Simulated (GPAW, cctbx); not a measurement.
# How the k-point mesh changes the density of TiSe₂

TiSe₂ in the trigonal space group P3̄m1, a = 3.528 Å and c = 6.583 Å. Three structure factors of the conventional cell, by PBE in GPAW, with meshes from 3 × 3 × 2 to 6 × 6 × 3 at a cutoff of 450 eV. The geometry is the one relaxed with PBE.

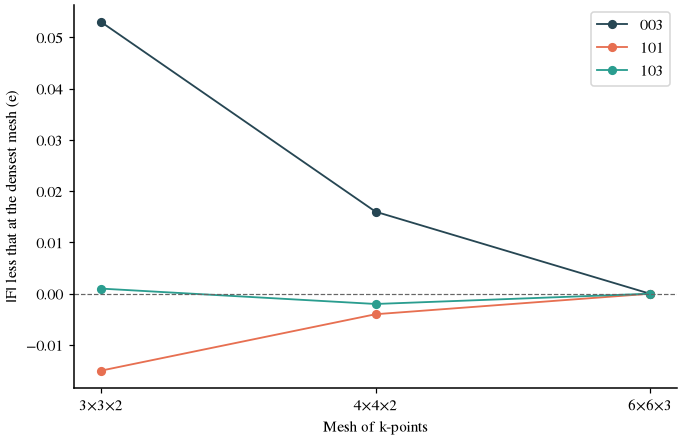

At 3 × 3 × 2 the worst of the three is off by 0.053 e from the last run. From 4 × 4 × 2 on, all three stay within 0.02 e of it. Bonding changes these structure factors by 0.31, 0.23 and 0.21 e.

Values given without a source come from calculations.

What the underlying runs cost (TiSe2), on shared hosts:

| program | run | level | atoms | k-mesh | cutoff | hardware | wall time |
| --- | --- | --- | --- | --- | --- | --- | --- |
| GPAW | SCF and density | PBE | 3 | 6×6×3 | 450 eV | 1 thread of Intel Xeon at 2.80GHz (Skylake/Cascade Lake) | 17 s |
| cctbx | structure factors | – | – | – | – | 1 thread of Intel Xeon at 2.80GHz (Skylake/Cascade Lake) | 0.35 s |
| GPAW | SCF and density | PBE | 3 | 4×4×2 | 450 eV | 4 MPI ranks of Arm Neoverse V1 | 6 s |
| cctbx | structure factors | – | – | – | – | 1 thread of Arm Neoverse V1 | 0.37 s |
| GPAW | SCF and density | PBE | 3 | 3×3×2 | 450 eV | 4 MPI ranks of Arm Neoverse V1 | 6 s |

Each time is that of one step. Some steps read the files of earlier runs, which need not all be listed here.
